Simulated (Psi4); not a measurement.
**AlH2SF (SMILES [F][AlH][SH]) at B3LYP/6-31G(d) (Cartesian functions)**

Aim: the vertical singlet–triplet gap of AlH2SF at B3LYP/6-31G* (Cartesian functions), from 2 runs. Input form: a Python script.

The results are computed with Psi4 1.11.

1 further run of the same task is left out (set aside as unsound or not needed).

### Step 1. Starting point

AlH2SF has 5 atoms, charge 0, and is taken as a singlet. As SMILES, `[F][AlH][SH]`. The coordinates come from a PBE0-D4/def2-TZVP relaxation. This is one conformer, not always the lowest.

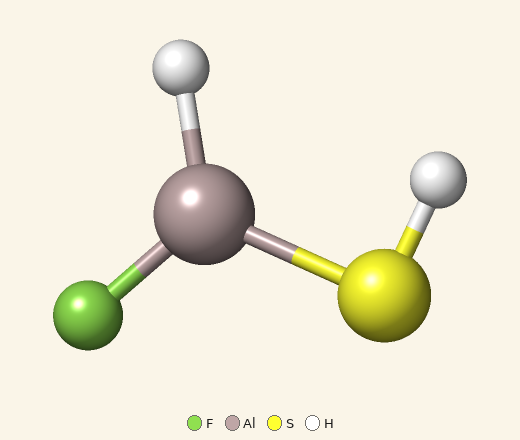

Viewed from a chosen angle; fluorine green, aluminium light grey, sulfur yellow, hydrogen white.

### Step 2. A single-point energy at B3LYP/6-31G(d) (Cartesian functions)

The input, alfh2s.xyz:

```xyz
5
AlFH2S
F     -1.203500    -1.535800     0.877500
Al    -0.513900    -0.309100     0.024800
S      1.536100     0.182600     0.533500
H     -1.341100     0.430400    -1.085200
H      1.572300     1.158200    -0.392100
```

The input, alfh2s.py:

```python
import psi4

psi4.set_memory('1600 MB')
psi4.set_num_threads(1)
psi4.core.set_output_file('alfh2s.out', False)

with open('alfh2s.xyz') as f:
    atoms = ''.join(f.readlines()[2:])
m = psi4.geometry('0 1\n' + atoms + 'symmetry c1')

psi4.set_options({
    'basis': '6-31G*',
    'reference': 'rks',
    'puream': False,
    'e_convergence': 1e-09,
    'd_convergence': 1e-08,
    'scf_type': 'pk',
    'dft_radial_points': 99,
    'dft_spherical_points': 590,
})

result = psi4.energy("b3lyp", molecule=m)
print('E =', round(result, 9))
for k, v in sorted(psi4.core.scalar_variables().items()):
    print(f'{k:45s} {v:18.10f}')
```

On the command line:

```
python alfh2s.py
```

alfh2s.out:

```text
=> Loading Basis Set <=

    Name: 6-31G*
    Role: ORBITAL
    Keyword: BASIS

         ---------------------------------------------------------
                                   SCF
                              RKS Reference
                        1 Threads,   1525 MiB Core
         ---------------------------------------------------------

  ==> Geometry <==

    Molecular point group: c1
    Full point group: C1

    Geometry (in Angstrom), charge = 0, multiplicity = 1:

       Center              X                  Y                   Z               Mass
    ------------   -----------------  -----------------  -----------------  -----------------
         F           -1.361250225017    -1.159665335166     0.465977644890    18.998403162730
         AL          -0.671650225017     0.067034664834    -0.386722355110    26.981538530000
         S            1.378349774983     0.558734664834     0.121977644890    31.972071174400
         H           -1.498850225017     0.806534664834    -1.496722355110     1.007825032230
         H            1.414549774983     1.534334664834    -0.803622355110     1.007825032230

  Running in c1 symmetry.

  Rotational constants: A =      0.79232  B =      0.11926  C =      0.10366 [cm^-1]
  Rotational constants: A =  23753.26005  B =   3575.44226  C =   3107.66352 [MHz]
  Nuclear repulsion =  130.763162013636162

  Charge       = 0
  Multiplicity = 1
  Electrons    = 40
  Nalpha       = 20
  Nbeta        = 20

  ==> Algorithm <==

  SCF Algorithm Type is PK.
  DIIS enabled.
  MOM disabled.
  Fractional occupation disabled.
  Guess Type is SAD.
  Energy threshold   = 1.00e-09
  Density threshold  = 1.00e-08
  Integral threshold = 1.00e-12

  ==> Primary Basis <==

  Basis Set: 6-31G*
    Blend: 6-31G*
    Number of shells: 26
    Number of basis functions: 57
    Number of Cartesian functions: 57
    Spherical Harmonics?: false
    Max angular momentum: 2

  ==> DFT Potential <==

   => LibXC <=

    Version 7.1.2

   => Composite Functional: B3LYP <=

    B3LYP Hyb-GGA Exchange-Correlation Functional

    Deriv               =              1
    GGA                 =           TRUE
    Meta                =          FALSE

    Exchange Hybrid     =           TRUE
    MP2 Hybrid          =          FALSE

   => Exchange Functionals <=

    0.0800   Slater exchange
    0.7200         Becke 88

   => Exact (HF) Exchange <=

    0.2000               HF

   => Correlation Functionals <=

    0.1900   Vosko, Wilk & Nusair (VWN5_RPA)
    0.8100   Lee, Yang & Parr

   => LibXC Density Thresholds  <==

    XC_HYB_GGA_XC_B3LYP:  1.00E-15

   => Molecular Quadrature <=

    Radial Scheme          =       TREUTLER
    Pruning Scheme         =           NONE
    Nuclear Scheme         =       TREUTLER

    Blocking Scheme        =         OCTREE
    BS radius alpha        =              1
    Pruning alpha          =              1
    Radial Points          =             99
    Spherical Points       =            590
    Total Points           =         279799
    Total Blocks           =           2096
    Max Points             =            256
    Max Functions          =             56
    Weights Tolerance      =       1.00E-15

  ==> Integral Setup <==

  Using in-core PK algorithm.
   Calculation information:
      Number of atoms:                   5
      Number of AO shells:              26
      Number of primitives:             77
      Number of atomic orbitals:        57
      Number of basis functions:        57

      Integral cutoff                 1.00e-12
      Number of threads:                 1

  Performing in-core PK
  Using 2734062 doubles for integral storage.
  We computed 55350 shell quartets total.
  Whereas there are 61776 unique shell quartets.

  ==> DiskJK: Disk-Based J/K Matrices <==

    J tasked:                  Yes
    K tasked:                  Yes
    wK tasked:                  No
    Memory [MiB]:              768
    Schwarz Cutoff:          1E-12

  Cached 100.0% of DFT collocation blocks in 0.367 [GiB].

  Minimum eigenvalue in the overlap matrix is 6.4184063639E-03.
  Reciprocal condition number of the overlap matrix is 1.1889909504E-03.
    Using symmetric orthogonalization.

  ==> Pre-Iterations <==

  SCF Guess: Superposition of Atomic Densities via on-the-fly atomic UHF (no occupation information).

   -------------------------
    Irrep   Nso     Nmo
   -------------------------
     A         57      57
   -------------------------
    Total      57      57
   -------------------------

  ==> Iterations <==

                        Total Energy        Delta E     RMS |[F,P]|

   @RKS iter SAD:  -741.23286113033021   -7.41233e+02   0.00000e+00
   @RKS iter   1:  -741.65416064160161   -4.21300e-01   9.33634e-03 DIIS/ADIIS
   @RKS iter   2:  -741.51472914426756    1.39431e-01   1.49445e-02 DIIS/ADIIS
   @RKS iter   3:  -741.77154460458496   -2.56815e-01   1.70306e-03 DIIS/ADIIS
   @RKS iter   4:  -741.77614529154141   -4.60069e-03   4.30338e-04 DIIS/ADIIS
   @RKS iter   5:  -741.77648369517942   -3.38404e-04   1.13689e-04 DIIS/ADIIS
   @RKS iter   6:  -741.77651396750957   -3.02723e-05   2.35407e-05 DIIS
   @RKS iter   7:  -741.77651494849567   -9.80986e-07   4.25530e-06 DIIS
   @RKS iter   8:  -741.77651497740374   -2.89081e-08   8.08832e-07 DIIS
   @RKS iter   9:  -741.77651497877753   -1.37379e-09   1.15989e-07 DIIS
   @RKS iter  10:  -741.77651497880663   -2.91038e-11   2.23698e-08 DIIS
   @RKS iter  11:  -741.77651497880777   -1.13687e-12   2.19394e-09 DIIS
  Energy and wave function converged.

  ==> Post-Iterations <==

   Electrons on quadrature grid:
      Ntotal   =   40.0000024623 ; deviation = 2.462e-06

    Orbital Energies [Eh]
    ---------------------

    Doubly Occupied:

       1A    -88.879324     2A    -56.083724     3A    -24.667542
       4A     -7.945773     5A     -5.909744     6A     -5.905336
       7A     -5.902301     8A     -4.172530     9A     -2.729139
      10A     -2.724416    11A     -2.722506    12A     -1.142446
      13A     -0.737845    14A     -0.468132    15A     -0.426624
      16A     -0.404588    17A     -0.399715    18A     -0.380561
      19A     -0.315859    20A     -0.282101

    Virtual:

      21A     -0.038101    22A     -0.012823    23A      0.017357
      24A      0.028958    25A      0.095501    26A      0.157019
      27A      0.173251    28A      0.204304    29A      0.250005
      30A      0.311742    31A      0.376359    32A      0.380538
      33A      0.431179    34A      0.461841    35A      0.486597
      36A      0.552808    37A      0.582057    38A      0.720077
      39A      0.746280    40A      0.759792    41A      0.824270
      42A      0.869454    43A      1.049744    44A      1.115735
      45A      1.182849    46A      1.257439    47A      1.285986
      48A      1.345537    49A      1.647930    50A      1.856852
      51A      1.862982    52A      2.002491    53A      2.026976
      54A      2.030489    55A      2.582936    56A      3.874808
      57A      4.154170

    Final Occupation by Irrep:
              A
    DOCC [    20 ]
    NA   [    20 ]
    NB   [    20 ]

  @RKS Final Energy:  -741.77651497880777

   => Energetics <=

    Nuclear Repulsion Energy =            130.7631620136361619
    One-Electron Energy =               -1288.6886172533452282
    Two-Electron Energy =                 461.0149991750193976
    DFT Exchange-Correlation Energy =     -44.8660589141182058
    Empirical Dispersion Energy =           0.0000000000000000
    VV10 Nonlocal Energy =                  0.0000000000000000
    Total Energy =                       -741.7765149788077679

Computation Completed

Properties will be evaluated at   0.000000,   0.000000,   0.000000 [a0]

Properties computed using the SCF density matrix

 Multipole Moments:

 ------------------------------------------------------------------------------------
     Multipole            Electronic (a.u.)      Nuclear  (a.u.)        Total (a.u.)
 ------------------------------------------------------------------------------------

 L = 1.  Multiply by 2.5417464519 to convert [e a0] to [Debye]
 Dipole X            :         -1.9364599            1.8643868           -0.0720731
 Dipole Y            :         -2.7000187            3.2410439            0.5410253
 Dipole Z            :          1.6772746           -2.2342122           -0.5569377
 Magnitude           :                                                    0.7797964

 ------------------------------------------------------------------------------------

	total time  =          4 seconds =       0.07 minutes
```

On the terminal:

```text
E = -741.776514979
CURRENT ENERGY                                   -741.7765149788
CURRENT REFERENCE ENERGY                         -741.7765149788
DD SOLVATION ENERGY                                 0.0000000000
DFT FUNCTIONAL TOTAL ENERGY                      -741.7765149788
DFT TOTAL ENERGY                                 -741.7765149788
DFT VV10 ENERGY                                     0.0000000000
DFT XC ENERGY                                     -44.8660589141
GRID ELECTRONS ALPHA                               20.0000012311
GRID ELECTRONS BETA                                20.0000012311
GRID ELECTRONS TOTAL                               40.0000024623
NUCLEAR REPULSION ENERGY                          130.7631620136
ONE-ELECTRON ENERGY                             -1288.6886172533
PCM POLARIZATION ENERGY                             0.0000000000
PE ENERGY                                           0.0000000000
SCF ITERATION ENERGY                             -741.7765149788
SCF ITERATIONS                                     11.0000000000
SCF TOTAL ENERGY                                 -741.7765149788
TWO-ELECTRON ENERGY                               461.0149991750
XC GRID RADIAL POINTS                              99.0000000000
XC GRID SPHERICAL POINTS                          590.0000000000
XC GRID TOTAL POINTS                           279799.0000000000
```

It took 4.2 s on 1 thread of AMD EPYC 9R45 (Zen 5), shared host; peak memory 0.62 GiB.

[end of part 1 of 2]
